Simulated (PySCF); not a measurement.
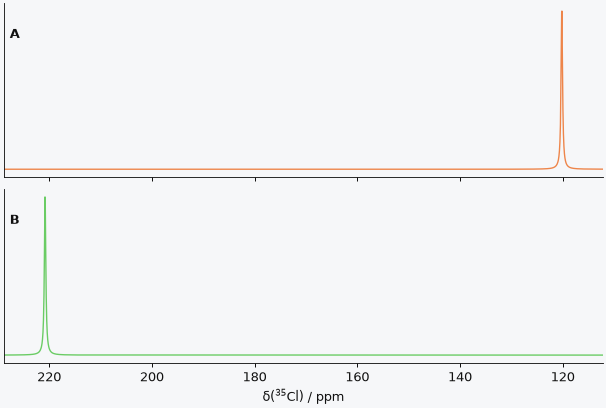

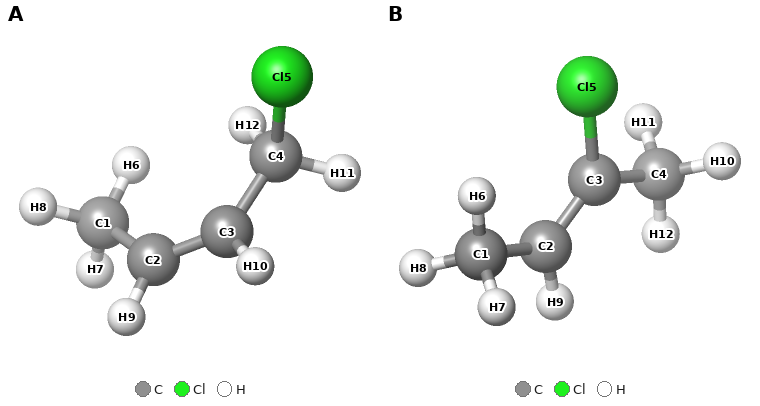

Related molecules: A is C₄H₇Cl, SMILES C/C=C\CCl; B is C₄H₇Cl, SMILES C/C=C(/C)Cl. GIAO ³⁵Cl shifts against HCl (Cl: the usual scale starts at aqueous chloride instead), mPW1PW91/pcSseg-2 with PySCF 2.14.0, at a PBE0-D3(BJ)/def2-SVP geometry (no frequency check); fully decoupled, line heights follow the number of nuclei within a panel, widths are arbitrary (no quadrupolar broadening); values of one conformer, averaged over nuclei that symmetry or rotation about single bonds exchange, these motions taken as fast; other conformers aren't averaged in.

> How does the ³⁵Cl shift respond?

From A (120.2 ppm) to B (220.8 ppm) the nucleus is deshielded by 100.6 ppm.

Of two timed runs behind this (mPW1PW91/pcSseg-2 NMR shielding; inputs of 12 atoms), the shorter took 30 s of wall time and the longer 32 s, on one thread (processor not recorded).
